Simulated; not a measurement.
LaTl: single-point calculation

System: LaTl (Pm-3m, 2 atoms in the cell).
Method: DFT PBE, scalar-relativistic, plane waves, PAW, no spin polarisation.

It belongs to a series of runs on one base structure; here: bands on a fine mesh, Fermi surface. Figures and captions count atoms from 1; the log counts them from 0 in places.

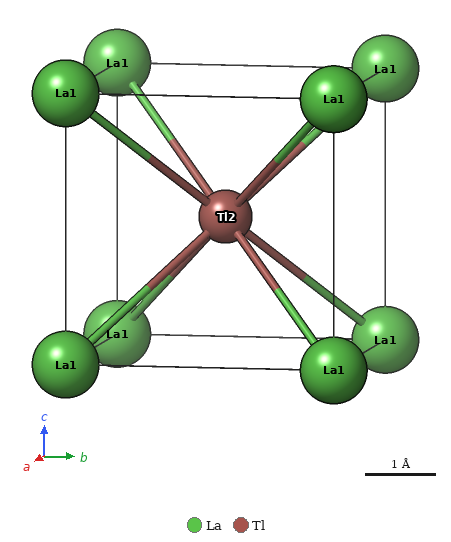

**Figure 1.** The structure (ball-and-stick view of the cell of the calculation, seen slightly off an axis; atoms are numbered from 1 in the order of the input). An atom can appear more than once, as a periodic image. Near neighbours in the periodic cell (some may lie outside the picture): La has 8 Tl at 3.41 Å; Tl has 8 La at 3.41 Å.

Input
```yaml
crystal:
  lattice:
    - [3.9359980666, 0.0, 0.0]
    - [0.0, 3.9359980666, 0.0]
    - [0.0, 0.0, 3.9359980666]
  atoms:
    - { symbol: La, position: [0.0, 0.0, 0.0] }
    - { symbol: Tl, position: [0.5, 0.5, 0.5] }
basis:
  ecutwfc: 420
  ecutrho_ratio: 4
kpoints:
  mp_grid: { grid: [8, 8, 8] }
hamiltonian:
  xc: pbe
scf:
  occupations: { method: gaussian, width: 0.05 }
output:
  forces: true
  stress: true
  eigenvalues: true
  eigenstates:
    nscf_kmesh: { grid: [16, 16, 16] }
    de_dk: true
    e_range: [-2.5, 2.5]
  write_density: true
  write_potential: true
  elf: true
  volumetric_format: npy
```

Run on 4 threads of Arm Neoverse V2, 24 GiB of memory available, shared host.

Launch command:
```bash
dft run input.yaml --threads 4 --pin off --max-ram 9216MiB --backend cpu --events-out ev --progress --plain --runs-dir out
```

What the program printed
```
Engine: dft, aarch64-unknown-linux-gnu
Pseudopotentials: kind: paw
Pseudopotential: La, paw, valence charge 11, recommended cutoff 420 eV (normal), La.paw
Pseudopotential: Tl, paw, valence charge 13, recommended cutoff 420 eV (normal), Tl.paw
Functional definition: PBE
  parameter kappa = 0.804
  parameter beta = 0.06672455060314922
  exchange = pbe_x(kappa = kappa, mu = beta*pi^2/3)
  correlation = pbe_c(beta = beta)
Crystal: 2 atoms, lattice volume = 60.977 Å³
Basis set: ecut = 420 eV, 1213 PW (Γ), exchange–correlation on 54×54×54 points (8 copies of the dense FFT grid, shifted against one another)
Bands: 16, of which v1, the nominal top of the filled ones, is band 12 counted from 1 (11 counted from 0)
Symmetry: 48 space group operations
Space group: Pm-3m (ITA 221), of the structure as read, at distance tolerance 3.9e-5 Å
k-points: 35 of 512
Non-local potential: La, projectors of the file, l = 0: 3, l = 1: 2, l = 2: 2, l = 3: 3
Non-local potential: Tl, projectors of the file, l = 0: 2, l = 1: 2, l = 2: 2, l = 3: 1
PAW form: soft (Blöchl's): semilocal exchange-correlation on the pseudo side does not see the compensation charge
PAW one-centre angular grid: La, 590 points (default); XC on 64 Gauss nodes
PAW one-centre angular grid: Tl, 590 points (default); XC on 64 Gauss nodes
Initial density: superposition of atomic densities (neutral atoms: chi_scale 0, normalization atom), corrected by the library's trained network
Initial wavefunctions: pseudopotential atomic-orbital guess
Functional: x = pbe(κ = 0.804, μ = 0.2195149727645171), c = pbe(β = 0.06672455060314922)
SCF iter   1: F=—  HF=-17695.075676 eV  |F-HF|=—  |Δ(HF+E_count)|=         —  Δρ=1.69e-3  dr2=2.70e-3  ethr=1.77e-3  ⟨swp⟩=4.1  Hψ=2352  notcnv=0
preconditioner: auto → Resta (q_TF=auto, 2.336 Å⁻¹)  ε∞=4.7  [insulator: Δε(μ)=0.053 eV  Ē_g=11.633 eV  σ=0.050 eV  W_gap=0.55  n_scr=18 (ndim 8)  ℏωp=22.3 eV  f_vac=0.000  D(μ)=1.61/eV (n_scr^D=6)  ε∞_Penn≈4.7]
SCF iter   2: F=—  HF=-17695.074766 eV  |F-HF|=—  |Δ(HF+E_count)|=   9.10e-4  Δρ=8.92e-4  dr2=5.38e-4  ethr=1.12e-5  ⟨swp⟩=2.1  Hψ=1400  notcnv=0
SCF iter   3: F=—  HF=-17695.074857 eV  |F-HF|=—  |Δ(HF+E_count)|=   9.10e-5  Δρ=2.80e-4  dr2=3.81e-5  ethr=2.24e-6  ⟨swp⟩=2.0  Hψ=949  notcnv=0
SCF iter   4: F=—  HF=-17695.074908 eV  |F-HF|=—  |Δ(HF+E_count)|=   5.09e-5  Δρ=6.13e-5  dr2=2.61e-6  ethr=1.59e-7  ⟨swp⟩=2.0  Hψ=657  notcnv=0
SCF iter   5: F=—  HF=-17695.074912 eV  |F-HF|=—  |Δ(HF+E_count)|=   3.68e-6  Δρ=1.29e-5  dr2=9.88e-8  ethr=1.09e-8  ⟨swp⟩=2.0  Hψ=974  notcnv=0
SCF iter   6: F=—  HF=-17695.074912 eV  |F-HF|=—  |Δ(HF+E_count)|=   2.64e-8  Δρ=2.97e-6  dr2=8.38e-9  ethr=4.11e-10  ⟨swp⟩=2.1  Hψ=868  notcnv=0
SCF iter   7: F=—  HF=-17695.074912 eV  |F-HF|=—  |Δ(HF+E_count)|=   1.22e-9  Δρ=4.91e-7  dr2=9.64e-11  ethr=3.49e-11  ⟨swp⟩=2.1  Hψ=981  notcnv=0
SCF iter   8: F=-17695.074912 eV  HF=-17695.074912 eV  |F-HF|=0.00e0  |Δ(HF+E_count)|=  2.91e-11  Δρ=1.25e-7  dr2=6.81e-12  ethr=1.00e-12  ⟨swp⟩=5.9  Hψ=2523  notcnv=0
SCF 1 converged in 8 iterations: F = -17695.074912 eV  dr2 = 6.81e-12
  greatest PAW one-centre occupation: 0.972 electrons in one spin orbital (limit 2), on the La atom at site 0 (counted from 0), in its partial waves of l = 0
NSCF: frozen V_eff on 165 k-points
SCF converged after 8 iterations
Free energy (F): -17695.074912 eV
Harris-Foulkes:  -17695.074912 eV  (|F-HF|=0.00e0)
Internal energy: -17695.073021 eV  (E = F + TS)
E sigma→0 (E₀):  -17695.073966 eV
Entropy (-TS):   -0.001891 eV (-0.945 meV/atom)
Fermi energy:    11.791034 eV
--- Per-component energies (eV) ---
  E_band       = -12.713208
  E_kinetic    = 527.894739
  E_local      = -1192.266945  (includes V_loc(G=0)·N_el)
  E_nonlocal   = 411.647799
  E_hartree    = 434.364336
  E_xc         = -370.031382
  E_vxc        = -290.008751  (∫ρ·V_xc dr)
  E_paw        = -15582.026903  (= ΣΔE_a)
  E_vpaw       = -338.708722  (= ΣTr[D̂ρ^β])
  E_aug_tail   = 0.000034  (compensation charges beyond the density's cutoff)
  E_ewald      = -1924.654700
  E_smearing   = -0.001891  (= −TS)
  E_closure    = 0.000000  (closes the sum)
  Σ components = -17695.074912   (vs F -17695.074912, Δ=0.00e0)
--- Forces (eV/Å), atoms counted from 1 ---
  atom   1  La     0.00000000     0.00000000     0.00000000
  atom   2  Tl     0.00000000     0.00000000     0.00000000
  max |Σ_I F_I| component: 4.84e-29 eV/Å
--- Stress (GPa, compression-positive) ---
        2.182193      -0.000000       0.000000
        0.000000       2.182193       0.000000
        0.000000       0.000000       2.182193
  P = ⅓ Tr σ = 2.1822 GPa (21.822 kbar)
--- Band table (eV; the first three rows and the last of 35) ---
  k-point 0: bands = ["-21.1606", "-4.6525", "-4.6525", "-4.6525", "0.3654", "0.3654", "0.5111", "0.5111", "0.5111", "3.8210", "11.5285", "11.5285", "13.1857", "13.1857", "13.1857", "13.4420"]
  k-point 1: bands = ["-21.1548", "-4.7472", "-4.6487", "-4.6487", "0.3695", "0.3992", "0.5130", "0.5135", "0.5135", "4.0269", "11.4715", "11.5583", "13.0042", "13.1292", "13.1292", "13.4223"]
  k-point 2: bands = ["-21.1407", "-4.9648", "-4.6394", "-4.6394", "0.3795", "0.4804", "0.5173", "0.5196", "0.5196", "4.5847", "10.6404", "11.6357", "12.8885", "12.8885", "13.0556", "13.3690"]
  k-point 34: bands = ["-21.0473", "-5.0782", "-5.0782", "-5.0782", "0.5334", "0.5334", "0.5334", "0.6954", "0.6954", "7.1194", "9.3700", "9.3700", "9.3700", "13.4706", "13.4706", "13.4706"]
--- Fermi surface from the table of eigenstates, both spin states counted (twice the sheets' area in a run without spin) ---
  How far the three rows differ hints at the mesh's error and does not bound it.
  reading                E - E_F (eV)   area (Å⁻²)  resistivity times mean free path along x, y, z (Ω·m²), under one mean free path over the surface
  by tetrahedra               -0.0052       13.758  2.2221e-15  2.2221e-15  2.2221e-15
  by the states' slopes        0.0047       13.629  2.2432e-15  2.2432e-15  2.2432e-15
  on every second point       -0.0317       12.917  2.3667e-15  2.3667e-15  2.3667e-15
```

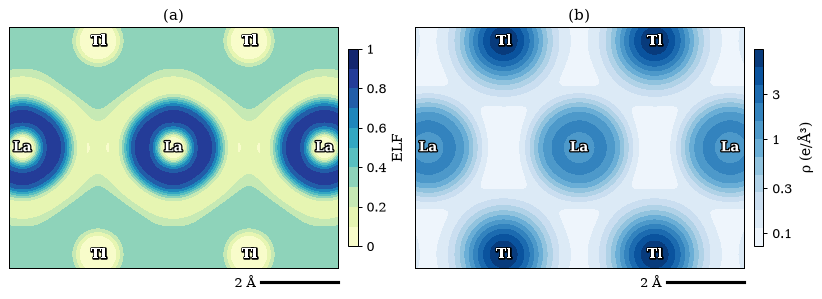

**Figure 2.** (a) electron localisation function; (b) valence electron density on the (110) plane of the conventional cell. La–Tl (3.41 Å): ρ is about 0.13 e/Å³ halfway; the ELF is about 0.15 at the midpoint; no shared electron pair. Away from the nuclei the density in this plane falls to 0.07 e/Å³ at its lowest. The strong features right at La lie inside the PAW spheres (semicore, d or f shells) and say nothing about bonding. The fields are those of the smooth PAW valence density.

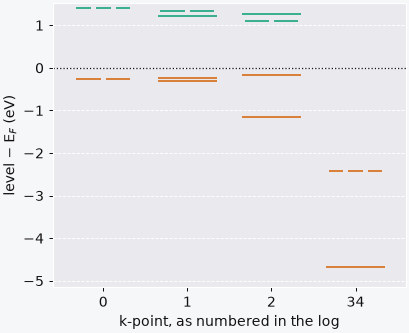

**Figure 3.** Kohn–Sham levels near the Fermi level (dotted) at the few k-points that the log prints; levels within 0.02 eV of each other stand side by side. The system is metallic on the full mesh.

Key numbers

```csv
quantity,value
outcome,converged
space group (tolerance 0.01 Å),Pm-3m (221)
electrons treated,24
free energy,−17695.0749 eV
Fermi energy,11.791 eV
gap on the k-point mesh,none (metallic)
pressure,2.18 GPa
largest force (length of the vector),under 0.001 eV/Å
wall time,2.4 s (CPU time 8.3 s)
peak memory,0.36 GiB
```

Remarks

Spin–orbit coupling is left out, which matters for Tl.
